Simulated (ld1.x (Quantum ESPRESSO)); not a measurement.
Pseudopotential generation for Sn

- system: tin (Sn, Z = 50), core [Kr] 4d10, reference valence 5s2 5p0 (an ion of charge +2), valence charge 4.
- method: PAW potential, LDA (PZ), scalar-relativistic, made with ld1.x (Quantum ESPRESSO) 7.5

### The input
```
 &input
   title='Sn', zed=50., rel=1, dft='PZ', iswitch=3,
   config='[Kr] 4d10 5s2 5p0 5d-2',
   nld=3, rlderiv=2.65, eminld=-4.0, emaxld=5.0, deld=0.02
 /
 &inputp
   pseudotype=3, lpaw=.true., tm=.true., lloc=-1, rcloc=1.60,
   nlcc=.true., new_core_ps=.true., rcore=1.05,
   which_augfun='GAUSS', rmatch_augfun=1.30,
   file_pseudopw='Sn.UPF', file_wfcaegen='ae.wfc', file_wfcncgen='nc.wfc', file_beta='beta', file_chi='chi', file_wfcusgen='us.wfc'
 /
6
5S  1  0   2.00   0.00  1.95  2.25  0.0
5S  1  0   0.00  -1.35  1.95  2.25  0.0
5P  2  1   0.00   0.00  1.65  2.10  0.0
5P  2  1   0.00   0.70  1.65  2.10  0.0
5D  3  2  -2.00   0.05  1.90  2.45  0.0
5D  3  2  -2.00   1.60  1.90  2.45  0.0
 &test
   configts(1)='5s2 5p0'
 /
```

Command:
```bash
ld1.x < Sn.in > Sn.out
```

### Output
```
     Program LD1 v.7.5
     --------------------------- All-electron run ----------------------------

     Sn
     scalar relativistic calculation

     atomic number is 50.00
     dft =PZ   lsd =0 sic =0 latt =0  beta=0.20 tr2=1.0E-14
     Exchange-correlation= PZ
                           (   1   1   0   0   0   0   0)
     mesh =1243 r(mesh) = 100.78374 a.u. xmin = -7.00 dx = 0.01250
     1 Ry =  13.60569312 eV, c = 137.03599908

     n l     nl                  e(Ry)          e(Ha)          e(eV)
     1 0     1S 1( 2.00)     -2131.3116     -1065.6558    -28997.9713
     2 0     2S 1( 2.00)      -322.9207      -161.4604     -4393.5603
     2 1     2P 1( 6.00)      -290.1970      -145.0985     -3948.3311
     3 0     3S 1( 2.00)       -63.3221       -31.6611      -861.5415
     3 1     3P 1( 6.00)       -52.6274       -26.3137      -716.0326
     4 0     4S 1( 2.00)       -11.1162        -5.5581      -151.2430
     4 1     4P 1( 6.00)        -7.8747        -3.9373      -107.1401
     3 2     3D 1(10.00)       -36.1126       -18.0563      -491.3367
     4 2     4D 1(10.00)        -3.1888        -1.5944       -43.3852
     5 0     5S 1( 2.00)        -1.9502        -0.9751       -26.5342
     5 1     5P 1( 0.00)        -1.3328        -0.6664       -18.1333

     final scf error:  7.6E-15 reached in  30 iterations

     Etot =  -12342.161717 Ry,   -6171.080858 Ha, -167923.664793 eV

     Ekin =   12883.143862 Ry,    6441.571931 Ha,  175284.101852 eV
     Encl =  -29794.876293 Ry,  -14897.438147 Ha, -405379.943483 eV
     Eh   =    4887.402290 Ry,    2443.701145 Ha,   66496.495729 eV
     Exc  =    -317.831576 Ry,    -158.915788 Ha,   -4324.318891 eV

     normalization and overlap integrals

     s(1S/1S) =  1.000000  <r> =   0.0291  <r2> =    0.0011  r(max) =   0.0188
     s(2S/2S) =  1.000000  <r> =   0.1256  <r2> =    0.0186  r(max) =   0.1068
     s(2P/2P) =  1.000000  <r> =   0.1096  <r2> =    0.0147  r(max) =   0.0853
     s(3S/3S) =  1.000000  <r> =   0.3399  <r2> =    0.1321  r(max) =   0.3090
     s(3P/3P) =  1.000000  <r> =   0.3381  <r2> =    0.1327  r(max) =   0.3013
     s(4S/4S) =  1.000000  <r> =   0.8182  <r2> =    0.7581  r(max) =   0.7412
     s(4P/4P) =  1.000000  <r> =   0.8854  <r2> =    0.8966  r(max) =   0.7890
     s(3D/3D) =  1.000000  <r> =   0.3148  <r2> =    0.1177  r(max) =   0.2498
     s(4D/4D) =  1.000000  <r> =   1.0929  <r2> =    1.4168  r(max) =   0.8829
     s(5S/5S) =  1.000000  <r> =   2.2045  <r2> =    5.4691  r(max) =   1.9406
     s(5P/5P) =  1.000000  <r> =   2.6440  <r2> =    7.8961  r(max) =   2.3117

     ------------------------ End of All-electron run ------------------------

     --------------------- Generating PAW atomic setup --------------------

      Generating local potential from pseudized AE potential:
      Matching radius rcloc =   1.6000

      Local pseudo, rcloc= 1.589 Estimated cut-off energy=     9.43 Ry

      Computing core charge for nlcc:

       r > 1.05 : true rho core
      Core charge pseudized with two Bessel functions
      Integrated core pseudo-charge :  24.56
      Wfc-us  5S rcutus= 2.255  Estimated cut-off energy=     9.31 Ry
      Wfc-us  5S rcutus= 2.255  Estimated cut-off energy=    10.50 Ry
      Wfc-us  5P rcutus= 2.092  Estimated cut-off energy=    16.68 Ry
      Wfc-us  5P rcutus= 2.092  Estimated cut-off energy=    20.02 Ry
      Wfc-us  5D rcutus= 2.430  Estimated cut-off energy=    18.38 Ry
      Wfc-us  5D rcutus= 2.430  Estimated cut-off energy=    21.03 Ry

     Required augmentation: GAUSS   radius:    1.300000
     Message from routine us2paw:
     GAUSS augmentation functions are ususally harder than BESSEL; use BESSEL instead unless you have discontinuity in local potential

 %%%%%%%%%%%%%%%%%%%%%%%%%%%%%%%%%%%%%%%%%%%%%%%%%%%%%%%%%%%%%%%%%%%%%%%%%%%%%%
     Error in routine new_paw_hamiltonian (1):
     negative rho
 %%%%%%%%%%%%%%%%%%%%%%%%%%%%%%%%%%%%%%%%%%%%%%%%%%%%%%%%%%%%%%%%%%%%%%%%%%%%%%

     stopping ...
```

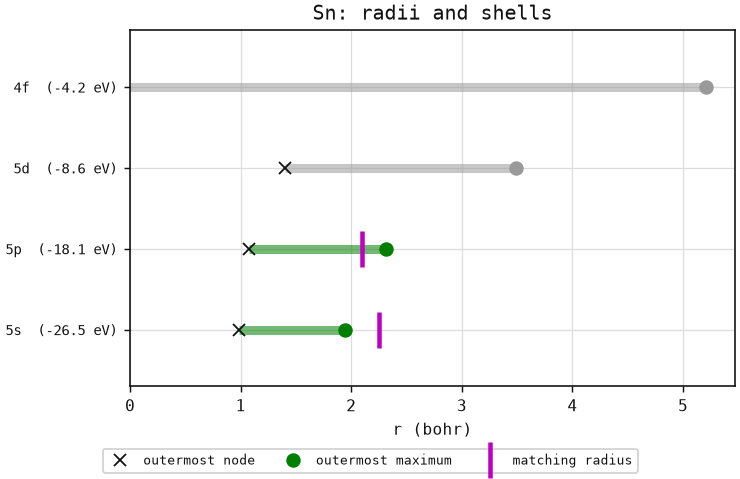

Figure 1. Outer shells of the all-electron reference atom: each bar runs from the outermost node (or the nucleus) to the outermost maximum of u(r); the tick is the radius chosen for the pseudo-wave. Shells without a tick have no pseudo-wave of their own. Levels, nodes and maxima are from ld1.x, scalar-relativistic.

- Radii against the shells: 5s: 2.25 bohr, outside the maximum; 5p: 2.10 bohr, between node and maximum.

### What the run reported

```tsv
quantity	value
outcome	ended with an error
hardware	1 CPU thread, shared host
wall time	0.66 s
```

### What went wrong

The generator stopped with the message “new_paw_hamiltonian: negative rho”. In words: the spherical valence density built from the smooth waves and the augmentation charge turned negative at some radius.
